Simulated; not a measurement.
# Single-point calculation, with input and output: TiO2

The run: single-point calculation of TiO2 (disordered cell, 18 atoms in the cell). Method and program: DFT, PBE, plane waves, PAW.

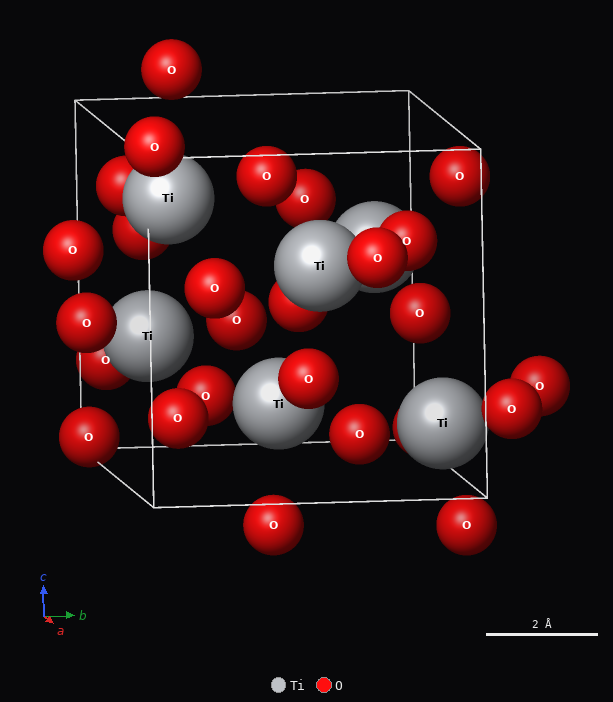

**Figure 1.** The input geometry (spheres-only view of the cell of the calculation, seen slightly off an axis; bonded neighbours outside the cell are drawn too).

## Input file
```yaml
crystal:
  lattice:
    - [5.684845, -0.050812, -0.259955]
    - [-0.044837, 6.208708, -0.055978]
    - [-0.246274, -0.055516, 6.329962]
  atoms:
    - { symbol: Ti, position: [0.921196857, 0.0785409932, 0.8709574066] }
    - { symbol: Ti, position: [0.5186332673, 0.7781355474, 0.6445224891] }
    - { symbol: Ti, position: [0.981982068, 0.5156566578, 0.6760719719] }
    - { symbol: Ti, position: [0.700732587, 0.4436039026, 0.2359010882] }
    - { symbol: Ti, position: [0.1355851824, 0.1756897109, 0.3415512388] }
    - { symbol: Ti, position: [0.503863204, 0.9761184775, 0.1313188374] }
    - { symbol: O, position: [0.867752951, 0.8018846573, 0.7207529279] }
    - { symbol: O, position: [0.4112099017, 0.2881209897, 0.2141790155] }
    - { symbol: O, position: [0.0668896938, 0.1812940626, 0.6349485018] }
    - { symbol: O, position: [0.0341078549, 0.4638348255, 0.3625917336] }
    - { symbol: O, position: [0.8121041787, 0.118497271, 0.2210011488] }
    - { symbol: O, position: [0.2840581425, 0.6243464477, 0.7470032702] }
    - { symbol: O, position: [0.5692120286, 0.0275940231, 0.849139624] }
    - { symbol: O, position: [0.1644444538, 0.9882686541, 0.0625542951] }
    - { symbol: O, position: [0.6519568315, 0.5201811138, 0.5171182212] }
    - { symbol: O, position: [0.3875010466, 0.939297768, 0.4286713117] }
    - { symbol: O, position: [0.6159559825, 0.7021301599, 0.1267309406] }
    - { symbol: O, position: [0.8737958023, 0.3845258634, 0.9182542127] }
basis:
  ecutwfc: 420
kpoints:
  mp_grid: { grid: [4, 4, 4] }
hamiltonian:
  xc: pbe
scf:
  max_iter: 60
output:
  forces: true
  eigenvalues: true
  stress: true
```

Machine: 2 threads of AMD EPYC (Zen 5), 16 GiB of memory available, shared host.

Launched with:
```bash
dft run input.yaml --threads 2 --pin off --max-ram 5120MiB --backend cpu --events-out ev --progress --plain --runs-dir out
```

## Log
```
Error: YAML parse error: `scf.occupations.method` is required: fixed only where the cell keeps a band gap throughout the run, explicit beside scf.occupations.values (under evaluate: without them), else a smearing such as fermi_dirac (scf.occupations.width is optional; its entry in the input reference gives the default)
```

## What the run reported

| quantity | value |
| --- | --- |
| outcome | refused by the program |

The input was spoiled on purpose: no occupation method (`scf.occupations`). The program refused the input: “YAML parse error: `scf.occupations.method` is required: fixed only where the cell keeps a band gap throughout the run, explicit beside scf.occupations.values (under evaluate: without them), else a smearing such as fermi_dirac (scf.occupations.width is optional; its entry in the input reference gives the default)”

Time and hardware: the run behind this (18 atoms in its input) lasted 0.02 s of wall time on 2 threads of AMD EPYC 9R45 (Zen 5). The machine was shared, and the program was a development build.
